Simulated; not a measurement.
The intrinsic-atomic-orbital charge (valence less population) computed for SnO2(001) slab.

Method: Kohn-Sham DFT, PBE, PAW (set soft_2), plane waves. Run with cutoff 420 eV, 1×1×1 k-mesh, Gaussian occupations, smearing width 0.025 eV, threads 4, repeats 1×1×1, PAW set soft 2. One k-point samples the zone, so gaps and level spacings can miss the band edges. The program's warnings: xc potential rough in thin density. Levels near the Fermi energy are neither full nor empty under the smearing, so no gap is quoted. Beside vacuum, support functions can miss their usual error bounds without a warning. Only the Γ point is sampled, in a cell whose shortest periodic width is 9 Å, which is coarse for a cell with partly filled levels.

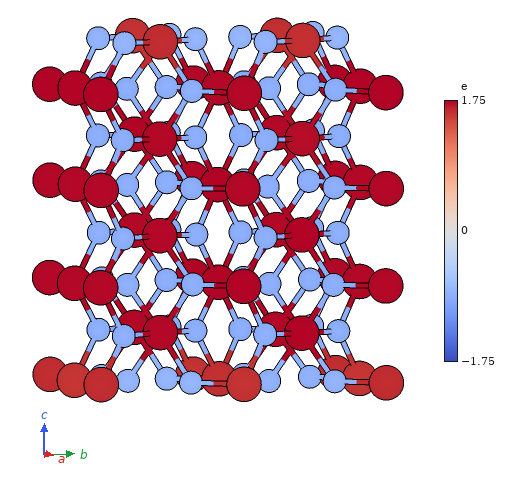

Atoms coloured by intrinsic-atomic-orbital charge (valence less population). Some periodic images of atoms are drawn too.

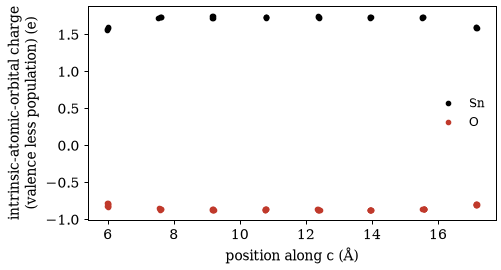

Intrinsic-atomic-orbital charge (valence less population) along the cell.

Q: What are the main numbers here, and why do they look so?

Of the intrinsic-atomic-orbital charge (valence less population) by atom, the largest in size is 1.75 e, on Sn85; means by element: Sn 1.70, O -0.85. Electrons move towards the most electronegative element, O, which turns negative.

Wall times in the study that this comes from, which may hold more runs than are used here (SnO2, 96 atoms, k-mesh 1×1×1), all on 4 threads of Arm Neoverse V1, shared host:

| run | level | cutoff | runs | wall time |
| --- | --- | --- | --- | --- |
| SCF and DOS | PBE | 420 eV | 1 | 71 s |
| SCF | PBE | 750 eV | 1 | 2.4 min |
| SCF | PBE, medium-accuracy support functions | 464 eV | 7 | 5.6 to 27 min each |
| SCF | PBE, low-accuracy support functions | 420 eV | 1 | 5.5 min |
| SCF and DOS | RPBE | 420 eV | 1 | 64 s |

[Hosts, paths, dates, database ids (printed as entryN), source tags and the programs' standing remarks are cut or masked in the printed files.]
